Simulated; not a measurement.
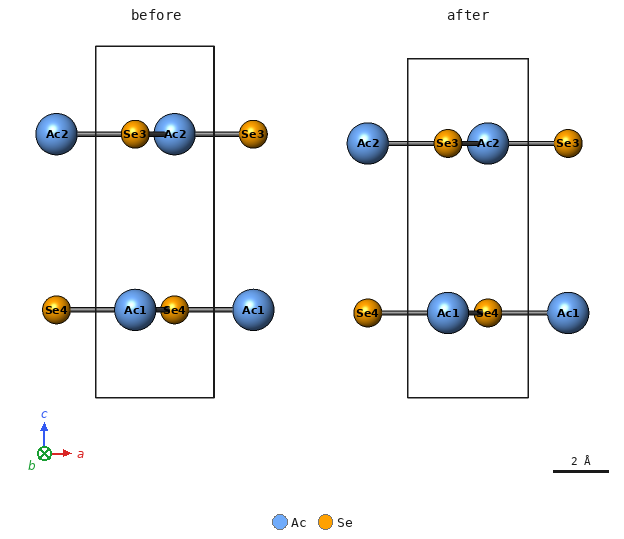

The structure of crystalline AcSe (built on the hBN type) (coarse preliminary run) before (left) and after (right) a relaxation, at one scale.

The picture is a ball-and-stick view of the cell of the calculation, seen along the b axis.

Case: volume 70.763 Å^3/atom.

The calculation used DFT PBEsol, scalar-relativistic, plane waves, PAW.

Input
```yaml
crystal:
  lattice:
    - [5.0246435091, 0.0, 0.0]
    - [-2.5123217545, 4.3514689238, 0.0]
    - [0.0, 0.0, 12.9457410322]
  atoms:
    - { symbol: Ac, position: [0.3333333333, 0.6666666667, 0.25] }
    - { symbol: Ac, position: [0.6666666667, 0.3333333333, 0.75] }
    - { symbol: Se, position: [0.3333333333, 0.6666666667, 0.75] }
    - { symbol: Se, position: [0.6666666667, 0.3333333333, 0.25] }
basis:
  ecutwfc: 600
  ecutrho_ratio: 5
kpoints:
  mp_grid: { grid: [4, 4, 2] }
hamiltonian:
  xc: pbesol
scf:
  occupations: { method: gaussian, width: 0.05 }
output:
  forces: true
  stress: true
  eigenvalues: true
relax:
  f_tol: 0.04
  max_steps: 40
  cell: { stress_tol: 0.4, fix: [volume] }
```

Q: Summarise the run.

A: No atom moves by more than 0.005 Å relative to the cell. The drawn cell changes at constant volume: a = b 5.025 → 5.115 Å (+1.8 %), c 12.946 → 12.490 Å (−3.5 %). Among the contacts that change: Ac1–Se4 2.901 → 2.953 Å. The space group stays P6_3/mmc (No. 194). Over 1 accepted move (2 points after the start) the energy falls by 16.7 meV per atom. All forces vanish by symmetry, so only the cell relaxes. The pressure goes from 0.41 to −0.78 GPa. At 1 point the geometry stayed and the basis and grid were re-selected for the new cell (energy shift of less than 0.05 meV per atom at most each time).

Time and hardware: the PBEsol fixed-volume relaxation behind this (4 atoms in its input) took 12 s of wall time on 4 threads (processor not recorded). The program was a development build.
